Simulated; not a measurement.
# Simulated STM of Au(110)-(3x1)-Na surface alloy, part 3 of 3

Aim: Tersoff-Hamann images and vacuum spectra of Au(110)-(3x1)-Na surface alloy.

Plane-wave DFT, r2SCAN, built-in PAW (the session's first sound run).

So far, work function, upper face (eV): step 2 (relaxation) 3.54; step 3 (band densities for the images) 3.53.

## Step 4: A changed input

Level of this step: plane-wave DFT, r2SCAN, built-in PAW; Tersoff-Hamann images.

A run with a changed input: it repeats the earlier run that gave the images with kpoints.mp_grid.grid from [14, 8, 1] to [4, 2, 1]; its output block differs too.

The input, input.yaml:

```yaml
crystal:
  lattice:
    - [4.08, 0.0, 0.0]
    - [0.0, 8.6549870017, 0.0]
    - [0.0, 0.0, 23.5499913345]
  atoms:
    - { symbol: Au, position: [0.0, 1.7e-09, 0.3609343154] }
    - { symbol: Au, position: [0.0, 0.3333333317, 0.3609343154] }
    - { symbol: Au, position: [0.0, 0.6666666667, 0.3609343154] }
    - { symbol: Au, position: [0.5, 0.1666666667, 0.4221868999] }
    - { symbol: Au, position: [0.5, 0.5000000017, 0.4221868999] }
    - { symbol: Au, position: [0.5, 0.8333333317, 0.4221868999] }
    - { symbol: Au, position: [0.0, -0.002441821, 0.4830258598] }
    - { symbol: Au, position: [0.0, 0.3357751544, 0.4830258598] }
    - { symbol: Au, position: [0.0, 0.6666666667, 0.4918740865] }
    - { symbol: Au, position: [0.5, 0.1666666667, 0.5488996043] }
    - { symbol: Au, position: [0.5, 0.504778031, 0.5546001493] }
    - { symbol: Au, position: [0.5, 0.8285553023, 0.5546001493] }
    - { symbol: Au, position: [0.0, 0.0026923112, 0.6033673129] }
    - { symbol: Au, position: [0.0, 0.3306410221, 0.6033673129] }
    - { symbol: Na, position: [0.0, 0.6666666667, 0.6306716185] }
kpoints:
  mp_grid: { grid: [4, 2, 1] }
hamiltonian:
  xc: r2scan
scf:
  occupations: { method: fermi_dirac, width: 0.05 }
  convergence: { dr2_threshold: 1.0e-09 }
  n_extra_bands: 30
efield:
  axis: 3
  dipole_correction: true
  ramp_position: 0.97
  ramp_width: 0.06
output:
  band_densities: [{ e_range: [-1.0, 0] }, { e_range: [0, 1.0] }]
  write_potential: true
  write_density: true
  volumetric_format: npy
```

Started as:

```console
$ dft run input.yaml --threads 4 --pin off --max-ram 12288MiB --backend cpu --events-out ev --progress --plain --runs-dir out
```

Numbers of over 12 decimals in the logs are rounded to 6 here.

Output:

```text
[...]
Crystal: 15 atoms, lattice volume = 831.605 Å³
Basis set: ecut = 500 eV, 21201 PW (Γ), exchange–correlation on 120×256×720 points (64 copies of the dense FFT grid, shifted against one another)
Bands: 168, of which v1, the nominal top of the filled ones, is band 138 counted from 1 (137 counted from 0)
Symmetry: 4 space group operations
[...]
k-points: 6 of 8
[...]
SCF iter   1: F=—  HF=-185774.403986 eV  |F-HF|=—  |Δ(HF+E_count)|=         —  Δρ=8.18e-3  dr2=9.49e-1  dr2_τ=5.70e-2  ethr=1.77e-3  p=0.190 e·Å  D=4.14e-2 V/Å  ΔV_dip=-0.98 eV  dr2_dipole=1.67e-1  V_vac-E_F(+/−)=3.75/4.72 eV  ⟨swp⟩=6.8  Hψ=4058  notcnv=0  defer=49
[...]
SCF iter  14: F=-185774.339156 eV  HF=-185774.339156 eV  |F-HF|=4.37e-10  |Δ(HF+E_count)|=  2.33e-10  Δρ=5.52e-8  dr2=5.08e-10  dr2_τ=3.12e-12  ethr=1.00e-12  p=0.277 e·Å  D=6.04e-2 V/Å  ΔV_dip=-1.42 eV  dr2_dipole=1.93e-10  V_vac-E_F(+/−)=3.52/4.94 eV  ⟨swp⟩=5.0  Hψ=2557  notcnv=0
SCF 1 converged in 14 iterations: F = -185774.339156 eV  dr2 = 5.08e-10
[...]
SCF converged after 14 iterations
[...]
Free energy (F): -185774.339156 eV
[...]
Internal energy: -185774.310623 eV  (E = F + TS)
E sigma→0 (E₀):  -185774.324890 eV
Entropy (-TS):   -0.028533 eV (-1.902 meV/atom)
Fermi energy:    3.024367 eV
Dipole field:    D = 0.060353 V/Å  (p = 0.277369 e·Å, saw-weighted, corrected)
Work function:   Φ+ = 3.5230 eV   Φ− = 4.9443 eV
[...]
--- Band table (eV; the first three rows and the last of 6) ---
  k-point 0: bands = [... 134 lower, 1.1699, 1.2919, 1.4751, 2.8557, 2.9965, 3.5459, 5.5447, 5.8056, ... 26 higher]
  k-point 1: bands = [... 134 lower, 1.7217, 1.7479, 2.9296, 3.0324, 3.5851, 3.9754, 4.0657, 4.3318, ... 26 higher]
  k-point 2: bands = [... 134 lower, 1.5490, 1.7333, 2.0264, 2.6173, 3.8614, 3.9467, 4.3331, 4.9097, ... 26 higher]
  k-point 5: bands = [... 134 lower, 2.0327, 2.1739, 2.3489, 2.7511, 3.6930, 3.8099, 3.9227, 4.3032, ... 26 higher]
--- Band densities, each state counted as filled ---
  window                                       electrons  max residual (eV)  cut levels
  e_range: [-1, 0]                              4.500000             7.3e-7           0
  e_range: [0, 1]                               6.000000             1.2e-4           0
```

The job ended after 39 s (4 threads of AMD EPYC 9R14 (Zen 4), shared host; peak memory 4 GiB; 2.4 min of CPU time).

```tsv
quantity	this run	earlier run	difference
work function, upper face (eV)	3.523	3.534	-0.011
work function, lower face (eV)	4.944	4.967	-0.022
dipole along the normal (e·Å)	0.2774	0.2796	-0.0022
decay constant at -1 V (Å⁻¹)	1.147	1.156	-0.0089
corrugation at -1 V, setpoint from 3.5 Å (Å)	0.2780	0.3309	-0.053
decay constant at +1 V (Å⁻¹)	0.9175	0.8872	0.030
corrugation at +1 V, setpoint from 3.5 Å (Å)	0.4824	0.5129	-0.030
```

What moves beyond 0.01 in its unit (for the dipole 0.5 % and 5e-5 e·Å, for corrugations under 0.1 Å a tenth of their size): corrugation at -1 V, setpoint from 3.5 Å (-0.0529 Å), corrugation at +1 V, setpoint from 3.5 Å (-0.0305 Å), decay constant at +1 V (+0.0303 Å⁻¹), work function, lower face (-0.0224 eV) and dipole along the normal (-0.00223 e·Å), among others.

The change shows in the results, which are not taken further.

## Step 5: The same run with other settings

Another changed input: it repeats the earlier run that gave the images with scf.occupations.method from fermi_dirac to gaussian and scf.occupations.width from 0.05 to 0.005; its output block differs too.

input.yaml, as its differences from that of step 4:

```diff
@@ -22,3 +22,3 @@
 kpoints:
-  mp_grid: { grid: [4, 2, 1] }
+  mp_grid: { grid: [14, 8, 1] }
 hamiltonian:
@@ -26,3 +26,3 @@
 scf:
-  occupations: { method: fermi_dirac, width: 0.05 }
+  occupations: { method: gaussian, width: 0.005 }
   convergence: { dr2_threshold: 1.0e-09 }
```

Output:

```text
[...]
Crystal: 15 atoms, lattice volume = 831.605 Å³
Basis set: ecut = 500 eV, 21201 PW (Γ), exchange–correlation on 120×256×720 points (64 copies of the dense FFT grid, shifted against one another)
Bands: 168, of which v1, the nominal top of the filled ones, is band 138 counted from 1 (137 counted from 0)
Symmetry: 4 space group operations
[...]
k-points: 40 of 112
[...]
SCF iter   1: F=—  HF=-185774.417566 eV  |F-HF|=—  |Δ(HF+E_count)|=         —  Δρ=8.12e-3  dr2=1.04e0  dr2_τ=5.52e-2  ethr=1.77e-3  p=0.190 e·Å  D=4.14e-2 V/Å  ΔV_dip=-0.98 eV  dr2_dipole=2.11e-1  V_vac-E_F(+/−)=3.83/4.80 eV  ⟨swp⟩=7.5  Hψ=27798  notcnv=0  defer=252
[...]
SCF iter  19: F=-185774.341652 eV  HF=-185774.341652 eV  |F-HF|=2.91e-10  |Δ(HF+E_count)|=  1.16e-10  Δρ=5.17e-8  dr2=1.76e-10  dr2_τ=2.57e-12  ethr=1.00e-12  p=0.279 e·Å  D=6.08e-2 V/Å  ΔV_dip=-1.43 eV  dr2_dipole=8.81e-13  V_vac-E_F(+/−)=3.54/4.97 eV  ⟨swp⟩=6.2  Hψ=14848  notcnv=0
SCF 1 converged in 19 iterations: F = -185774.341652 eV  dr2 = 1.76e-10
[...]
SCF converged after 19 iterations
[...]
Free energy (F): -185774.341652 eV
[...]
Internal energy: -185774.341491 eV  (E = F + TS)
E sigma→0 (E₀):  -185774.341572 eV
Entropy (-TS):   -0.000161 eV (-0.011 meV/atom)
Fermi energy:    2.990439 eV
Dipole field:    D = 0.060777 V/Å  (p = 0.279318 e·Å, saw-weighted, corrected)
Work function:   Φ+ = 3.5391 eV   Φ− = 4.9704 eV
[...]
--- Band table (eV; the first three rows and the last of 40) ---
  k-point 0: bands = [... 134 lower, 1.1813, 1.3046, 1.4850, 2.8722, 3.0111, 3.5643, 5.5622, 5.8089, ... 26 higher]
  k-point 1: bands = [... 134 lower, 1.2414, 1.2737, 1.5265, 2.5493, 3.3949, 3.6405, 5.2451, 5.5899, ... 26 higher]
  k-point 2: bands = [... 134 lower, 1.4591, 1.6829, 1.9620, 2.2991, 3.6555, 4.0435, 4.6853, 4.9646, ... 26 higher]
  k-point 39: bands = [... 134 lower, 2.0569, 2.1944, 2.3777, 2.7706, 3.7136, 3.8419, 3.9396, 4.3129, ... 26 higher]
--- Band densities, each state counted as filled ---
  window                                       electrons  max residual (eV)  cut levels
  e_range: [-1, 0]                              3.892857             1.4e-6           0
  e_range: [0, 1]                               4.571429             4.4e-4           0
```

Elapsed: 5.2 min, on 4 threads; peak memory 9.4 GiB.

Numbers from this step:

| Quantity | Value |
| --- | --- |
| energy at zero smearing | -185774.3416 eV |
| work function, upper face | 3.539 eV |
| work function, lower face | 4.970 eV |
| dipole along the normal | 0.2793 e·Å |
| decay constant at -1 V | 1.157 Å⁻¹ |
| decay constant at +1 V | 0.8879 Å⁻¹ |
| step between the vacuum levels | -1.431 eV |

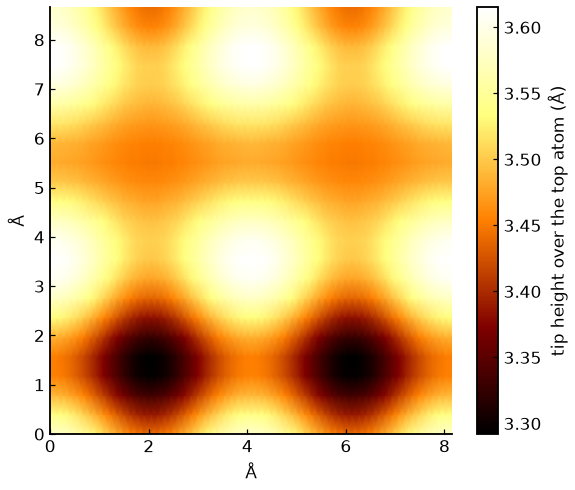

Tip height over the top atom over a1 and a2. Constant current at the density 1.545e-05 e/Å^3, sample bias -1 V. The cell is repeated, with its origin at the lower left corner.

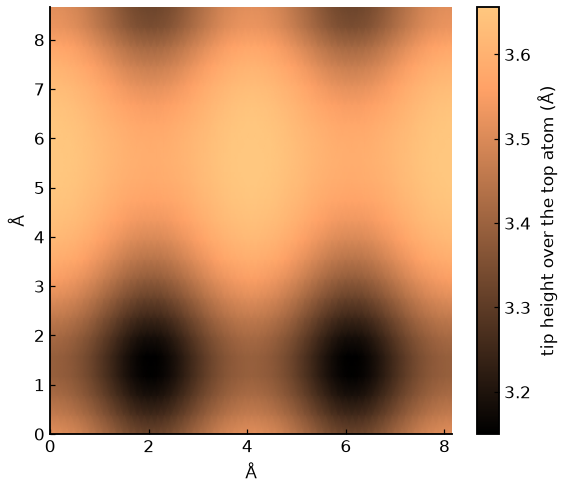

Tip height over the top atom over a1 and a2. Constant current at the density 8.712e-05 e/Å^3, sample bias +1 V. The cell is repeated, with its origin at the lower left corner.

```tsv
quantity	this run	earlier run	difference
work function, upper face (eV)	3.539	3.534	0.0051
work function, lower face (eV)	4.970	4.967	0.0037
dipole along the normal (e·Å)	0.2793	0.2796	-2.8e-4
decay constant at -1 V (Å⁻¹)	1.157	1.156	5.0e-4
corrugation at -1 V, setpoint from 3.5 Å (Å)	0.3297	0.3309	-0.0012
decay constant at +1 V (Å⁻¹)	0.8879	0.8872	6.8e-4
corrugation at +1 V, setpoint from 3.5 Å (Å)	0.5111	0.5129	-0.0018
```

Nothing in the table moves by 0.01 in its unit (for the dipole 0.5 % and 5e-5 e·Å). The run took 19 SCF cycles against 14.

## Step 6: Summary of results

| Item | Value |
| --- | --- |
| work function | 3.53 eV |
| filled states, sample bias -0.3 V, setpoint the mean density at 3.5 Å | corrugation 0.38 Å, highest over Au |
| filled states, sample bias -1 V, setpoint the mean density at 3.5 Å | corrugation 0.33 Å, highest 0.8 Å off the nearest upper atom (Au) |
| filled states, sample bias -2 V, setpoint the mean density at 3.5 Å | corrugation 0.27 Å, highest over Au |
| empty states, sample bias +0.3 V, setpoint the mean density at 3.5 Å | corrugation 0.38 Å, highest 0.7 Å off the nearest upper atom (Au) |
| empty states, sample bias +1 V, setpoint the mean density at 3.5 Å | corrugation 0.51 Å, highest over Na |
| empty states, sample bias +2 V, setpoint the mean density at 3.5 Å | corrugation 0.84 Å, highest over Na |

In words: The bright spots lie over Au or, by bias and height, over a point to the side of Au in the filled states and over a point to the side of Au or, by bias and height, over Na in the empty states, with corrugations from 0.27 to 0.84 Å. Between 3 and 5 Å the density falls as exp(−2κz) with κ from 0.84 to 1.16 Å⁻¹, so the current drops by a factor of 5.4 to 10 per ångström. The Tersoff-Hamann model takes an s-wave tip and leaves out forces between tip and sample. The in-plane cell was held at the value typed in, not relaxed. Spin-orbit coupling is left out, which matters for the bands of elements this heavy.

[Logs are printed without paths, hosts, clocks, repeated set-up lines and the standing remarks that a program may print on its own settings, such as how far it seeks lower states.]

[Hosts, paths, dates, database ids (printed as entryN), source tags and the programs' standing remarks are cut or masked in the printed files.]
